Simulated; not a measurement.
# Single-point calculation of Sb

The run: single-point calculation of Sb (Fm-3m, 1 atom in the cell). Method and program: DFT, PBE, all-electron PAW with datasets made for the crystal, scalar-relativistic, no spin polarisation.

Its volume is 0.84 times that of the source entry. It belongs to a series of runs on one base structure; here: volume scaled by 0.84, crystal datasets. Figures and captions count atoms from 1; the log counts them from 0 in places.

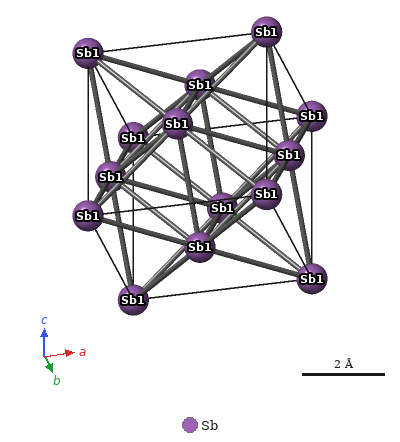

Figure 1. The structure as given in the input (ball-and-stick view of the cell 4 times as large as that of the calculation, set on its symmetry axes, seen at an oblique angle; atoms are numbered from 1 in the order of the input). Near neighbours in the crystal (not all of them lie inside the picture): Sb has 12 Sb at 3.20 Å.

The input
```yaml
crystal:
  lattice:
    - [0.0, 2.2606862821, 2.2606862821]
    - [2.2606862821, 0.0, 2.2606862821]
    - [2.2606862821, 2.2606862821, 0.0]
  atoms:
    - { symbol: Sb, position: [0.0, 0.0, 0.0] }
kpoints:
  mp_grid: { grid: [15, 15, 15] }
scf:
  occupations: { method: fermi_dirac, width: 0.08 }
hamiltonian:
  xc: pbe
  pseudopotentials: { kind: all_electron, datasets: crystal }
output:
  forces: true
  stress: true
  eigenvalues: true
```

Machine: 1 thread of Intel Xeon (Granite Rapids), 64 GiB of memory available, shared host.

Run as:
```bash
dft run input.yaml --threads 1 --pin off --max-ram 2048MiB --backend cpu --events-out ev --progress --plain --runs-dir out
```

Log
```
hamiltonian.pseudopotentials.datasets: crystal makes datasets for this crystal and solves the spheres of its atoms anew in each pass: cutoff 180.0 eV, the density's 720.0 eV; recipe a4f0fea812cc.33, for an error of 0.50 meV an atom under PBE, 0.5 meV for the cell; an energy difference from a run of another recipe may be off by several times the error for the cell, under r2SCAN by more, where some 0.1 meV an atom stays at smaller errors; Sb in spheres of 1.376 Å, 5 of its electrons in bands, 10 on its site; only band paths and densities of states list, in semicore columns, the levels of the semicore shells that are solved separately: 4d of Sb
Engine: dft, x86_64-unknown-linux-gnu
Pseudopotentials: kind: all_electron
Pseudopotential: Sb, paw, valence charge 15, recommended cutoff 180 eV (normal), crystal/all_electron/pbe/scalar/gaussian/Sb, Koelling and Harmon's equation, gaussian nucleus
Functional definition: PBE
  parameter kappa = 0.804
  parameter beta = 0.06672455060314922
  exchange = pbe_x(kappa = kappa, mu = beta*pi^2/3)
  correlation = pbe_c(beta = beta)
Crystal: 1 atoms, lattice volume = 23.107 Å³
Basis set: ecut = 180 eV, 137 PW (Γ), exchange–correlation on 30×30×30 points (8 copies of the dense FFT grid, shifted against one another)
Bands: 7, of which v1, the nominal top of the filled ones, is band 3 counted from 1 (2 counted from 0)
Symmetry: 48 space group operations
Space group: Fm-3m (ITA 225), of the structure as read, at distance tolerance 2.8e-5 Å
k-points: 120 of 3375
Non-local potential: Sb, projectors of the file, l = 0: 1, l = 1: 1
PAW form: soft (Blöchl's): semilocal exchange-correlation on the pseudo side does not see the compensation charge
PAW one-centre angular grid: Sb, 110 points (default); XC on its mesh's 1863 points in the sphere
Initial density: superposition of atomic densities (neutral atoms: chi_scale 0, normalization atom)
Initial wavefunctions: pseudopotential atomic-orbital guess
Functional: x = pbe(κ = 0.804, μ = 0.2195149727645171), c = pbe(β = 0.06672455060314922)
iter 1 solved again at ethr=6.08e-4 eV; its pass at ethr=1.00e-1 eV (dr2=3.04e-2 eV) is discarded
SCF iter   1: F=—  HF=-176367.717962 eV  |F-HF|=—  |Δ(HF+E_count)|=         —  Δρ=8.79e-3  dr2=2.10e-2  ethr=6.08e-4  ⟨swp⟩=4.8  Hψ=6616  notcnv=0
preconditioner: auto → none  [metal: Δε(μ)=0.021 eV  Ē_g=13.591 eV  σ=0.080 eV  W_gap=0.07  n_scr=0 (ndim 8)  ℏωp=17.3 eV  f_vac=0.000  D(μ)=0.58/eV (n_scr^D=0)]
SCF iter   2: F=—  HF=-176367.708668 eV  |F-HF|=—  |Δ(HF+E_count)|=   9.29e-3  Δρ=4.18e-3  dr2=4.56e-3  ethr=4.19e-4  ⟨swp⟩=3.2  Hψ=1901  notcnv=0  defer=11
iter 3 solved again at ethr=3.96e-7 eV; its pass at ethr=9.12e-5 eV (dr2=1.98e-5 eV) is discarded
SCF iter   3: F=—  HF=-176367.704421 eV  |F-HF|=—  |Δ(HF+E_count)|=   4.25e-3  Δρ=4.06e-4  dr2=1.92e-5  ethr=3.96e-7  ⟨swp⟩=3.0  Hψ=3705  notcnv=0
SCF iter   4: F=—  HF=-176367.704276 eV  |F-HF|=—  |Δ(HF+E_count)|=   1.45e-4  Δρ=2.44e-4  dr2=1.09e-5  ethr=3.84e-7  ⟨swp⟩=2.1  Hψ=1192  notcnv=0  defer=4
SCF iter   5: F=—  HF=-176367.704250 eV  |F-HF|=—  |Δ(HF+E_count)|=   2.55e-5  Δρ=3.15e-5  dr2=2.55e-7  ethr=2.18e-7  ⟨swp⟩=2.9  Hψ=1311  notcnv=0
SCF iter   6: F=-176367.704250 eV  HF=-176367.704250 eV  |F-HF|=4.69e-9  |Δ(HF+E_count)|=   3.20e-7  Δρ=3.48e-6  dr2=1.55e-9  ethr=5.09e-9  ⟨swp⟩=2.0  Hψ=1160  notcnv=0  defer=2
SCF 1 converged in 6 iterations: F = -176367.704252 eV  dr2 = 1.55e-9
  Residual-converged pass: ⟨swp⟩=3.1  Hψ=1435  notcnv=0  max |occ|·‖R‖ = 3.7e-6 eV (tolerance 3.7e-6 eV)  dr2=1.22e-9  dr2_onsite=1.09e-8  max |Δocc| = 5.3e-10
  greatest PAW one-centre occupation: 0.743 electrons in one spin orbital (limit 2), on the Sb atom at site 0 (counted from 0), in its partial waves of l = 0
```

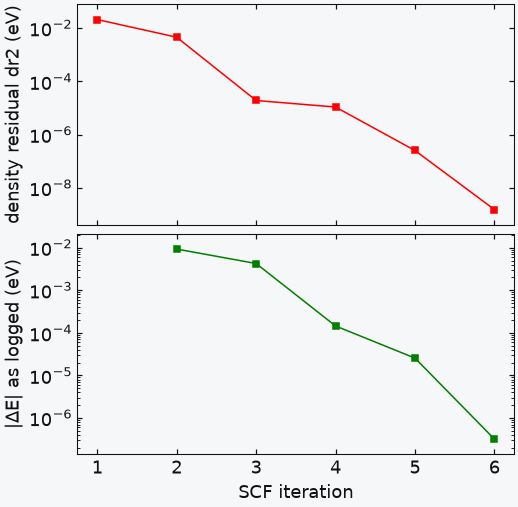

Figure 2. Convergence of the self-consistent field: density residual dr2 and size of the energy change against the SCF iteration. The residual falls at every step.

```
SCF converged after 6 iterations
Free energy (F): -176367.704252 eV
Harris-Foulkes:  -176367.704252 eV  (|F-HF|=4.69e-9)
Internal energy: -176367.692086 eV  (E = F + TS)
E sigma→0 (E₀):  -176367.698169 eV
Entropy (-TS):   -0.012166 eV (-12.166 meV/atom)
Past the cutoff: the bands carry plane waves up to 1.75 times it, of which those up to 1.5 times it add -0.000052 eV an atom, each by itself; the spheres take 0.000089 eV an atom off the energy for waves past 1.75 times it
By the cutoff:   a pressure is off by up to 0.005 GPa (1.2 times the spheres' own share and the shells' term, over an atom's volume, and 0.004 GPa: a bound that held against runs at twice the plane waves)
Past the cutoffs: a stress includes 0.0003 GPa for waves and charges beyond them, in addition to the slope of what the spheres take
In the spheres:  the bands' charges fall short by 5.0e-7 e at most (sound up to 1e-3), those of shells solved beside the bands by 1.1e-6 e (sound up to 5e-4)
Fermi energy:    17.842476 eV
--- Per-component energies (eV) ---
  E_band       = 60.087665
  E_kinetic    = 54.919086
  E_local      = -876.604141  (includes V_loc(G=0)·N_el)
  E_nonlocal   = 8.392800
  E_hartree    = 446.583456
  E_xc         = -89.603571
  E_vxc        = -91.954747  (∫ρ·V_xc dr)
  E_paw        = -178353.498137  (= ΣΔE_a)
  E_vpaw       = -4012.657228  (= ΣTr[D̂ρ^β])
  E_ewald      = -1642.707738
  E_smearing   = -0.012166  (= −TS)
  E_closure    = 4084.826158  (closes the sum)
  Σ components = -176367.704252   (vs F -176367.704252, Δ=0.00e0)
  The terms above E_closure are by the made datasets' own strengths, without shells solved beside the bands.
--- Forces (eV/Å), atoms counted from 1 ---
  atom   1  Sb    -0.00000000     0.00000000    -0.00000000
  max |Σ_I F_I| component: 6.37e-32 eV/Å
--- Stress (GPa, compression-positive) ---
       15.120558       0.000000       0.000000
       -0.000000      15.120558       0.000000
        0.000000       0.000000      15.120558
  P = ⅓ Tr σ = 15.1206 GPa (151.206 kbar)
  It holds what live shells' own plane waves past their cutoff add
--- Band table (eV; the first three rows and the last of 120) ---
  k-point 0: bands = ["3.5432", "24.2896", "24.2896", "24.2896", "27.8792"]
  k-point 1: bands = ["3.6446", "23.2152", "24.1303", "24.1303", "27.3001"]
  k-point 2: bands = ["3.9487", "21.0442", "23.7491", "23.7491", "26.9609"]
  k-point 119: bands = ["10.5754", "13.7967", "14.1384", "16.1687", "27.5804"]
```

Key numbers

| quantity | value |
| --- | --- |
| outcome | converged |
| space group (tolerance 0.01 Å) | Fm-3m (225) |
| electrons in bands (core shells apart) | 5 |
| free energy | −176367.7043 eV |
| Fermi energy | 17.842 eV |
| pressure | 15.12 GPa |
| largest force (length of the vector) | under 0.001 eV/Å |
| wall time | 2.6 s |
| peak memory | 0.39 GiB |

Notes

The cell is under a pressure of 15.1 GPa at this level, so it is not at its equilibrium volume.
